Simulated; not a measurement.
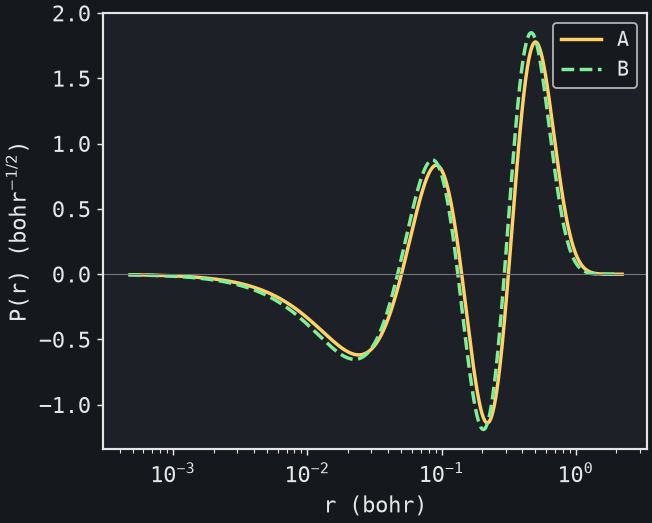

Two nuclei with the same 59 electrons, [Xe] 4f3 6s2 (high spin), were computed: Mt⁵⁰⁺; Rf⁴⁵⁺. Method: scalar-relativistic Kohn-Sham, LDA (Slater exchange, Perdew-Wang correlation), spin-polarised, spherical densities, finite nucleus; computed with the in-house radial solver.

The plot shows P(r) = r R(r) of the 5p up orbital in both runs (large components where relativistic).

### Which curve belongs to which run?

A is Rf⁴⁵⁺ (⟨r⟩ = 0.494 bohr, eigenvalue −1872 eV); B is Mt⁵⁰⁺ (⟨r⟩ = 0.458 bohr, eigenvalue −2237 eV). The larger nuclear charge pulls the orbital in.

Cost: two timed runs behind this needed 0.27 s of wall time each, on one thread (processor not recorded).
